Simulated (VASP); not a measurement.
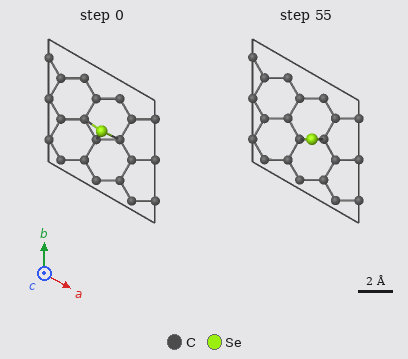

The structure of a slab of composition C18Se before (left) and after (right) a relaxation, at one scale.

The picture is a ball-and-stick view of the cell of the calculation, outlined in the plane, without the vacuum (origin shifted), seen along the c axis.

The run lets the atoms move in a fixed cell.

Method: Kohn-Sham DFT of a periodic cell, PBE, VASP PAW PBE potentials, recommended in VASP 6.6.1.

Input
```
SYSTEM = C18Se
PREC     = Accurate       ! precision mode
ENCUT    = 520            ! plane-wave cutoff, eV
EDIFF    = 1E-6           ! SCF threshold, eV
ISMEAR   = 0              ! smearing method
SIGMA    = 0.02           ! smearing width, eV
LREAL    = Auto         
LASPH    = .TRUE.         ! aspherical terms in the spheres
NELM     = 100            ! most SCF steps
ALGO     = Fast           ! electronic algorithm
ISIF     = 2              ! what is computed and relaxed
LWAVE    = .FALSE.        ! write WAVECAR
LCHARG   = .FALSE.        ! write CHGCAR
GGA      = PE             ! functional
IBRION   = 2              ! ionic algorithm
NSW      = 80             ! ionic steps
EDIFFG   = -0.03          ! ionic threshold
```

Launched with:
```bash
cat potpaw_PBE.64/C/POTCAR potpaw_PBE.64/Se/POTCAR > POTCAR
mpirun -np 1 vasp_std > vasp.out
```

Question: Summarise the run.

Answer: The run was cut off at its time limit before the relaxation converged, so the last structure is only a point on the way. After 55 geometry steps the energy has fallen by 1.354 eV per cell of the calculation. The largest force component goes from 4.1 to 0.034 eV/Å. The Se atom moves most relative to the layer's centre: 0.70 Å at 61° to the normal (+c side). By element the largest moves are Se 0.70 Å, C 0.25 Å. The cell doesn't change. Some distances before and after: C–Se 2.288 → 2.948 Å, C–Se 2.003 → 2.142 Å, C–Se 2.264 → 2.137 Å, C–C 1.424 → 1.469 Å. Among the angles between lasting bonds that change: C–C–Se 81.9° → 108.5°, C–C–Se 92.7° → 108.3°, C–C–Se 80.8° → 69.7°.

Run time: the PBE relaxation behind this (19 atoms in its input) was stopped at its time limit after 89 min of wall time on one MPI rank of Intel Xeon Platinum 8488C (Sapphire Rapids). The host was shared with other jobs.
